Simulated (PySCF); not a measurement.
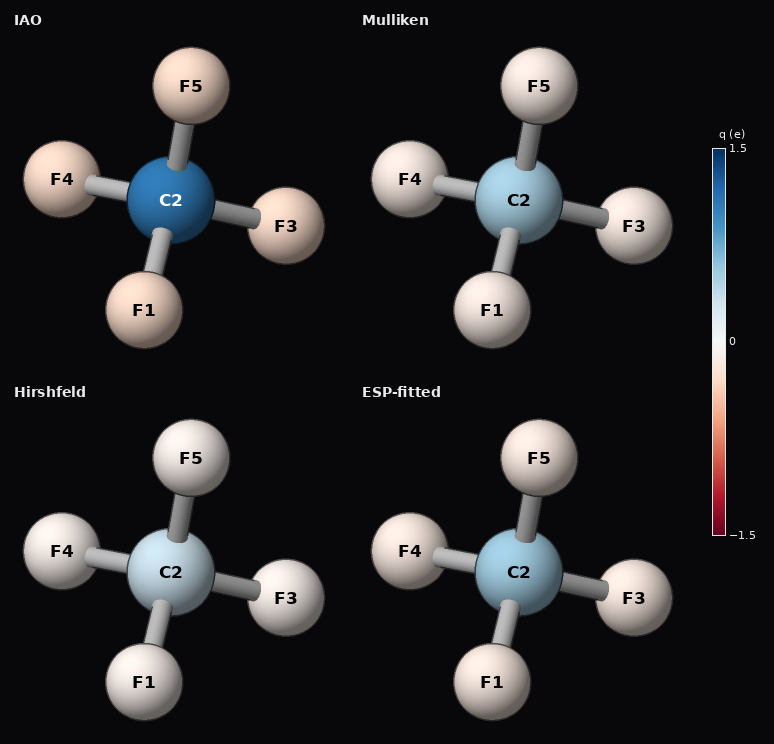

Atomic charges of one calculation by 4 schemes, on one colour scale. The computed structure is the end point of a PBE0-D3(BJ)/def2-SVP optimisation. No frequency run is at hand to confirm it as a minimum. Method: PBE0/cc-pVTZ (PySCF 2.14.0).

Question. Which scheme gives the most polar picture (largest mean size of the charges)?

Answer. The IAO charges are the largest in size here, and the Hirshfeld charges the smallest.

List the charges (e), one line for each set of equivalent atoms.

```json
{"atom": "F1, F3, F4…", "IAO": "−0.27", "Mulliken": "−0.12", "Hirshfeld": "−0.08", "ESP-fitted": "−0.13"}
{"atom": "C2", "IAO": "1.06", "Mulliken": "0.49", "Hirshfeld": "0.33", "ESP-fitted": "0.52"}
```

The PBE0/cc-pVTZ NMR shielding run behind this (5 atoms in its input) took 10 s (wall time) on one thread of Arm Neoverse N1, with a peak memory of 0.55 GiB. The host was shared with other jobs, which can slow a run.
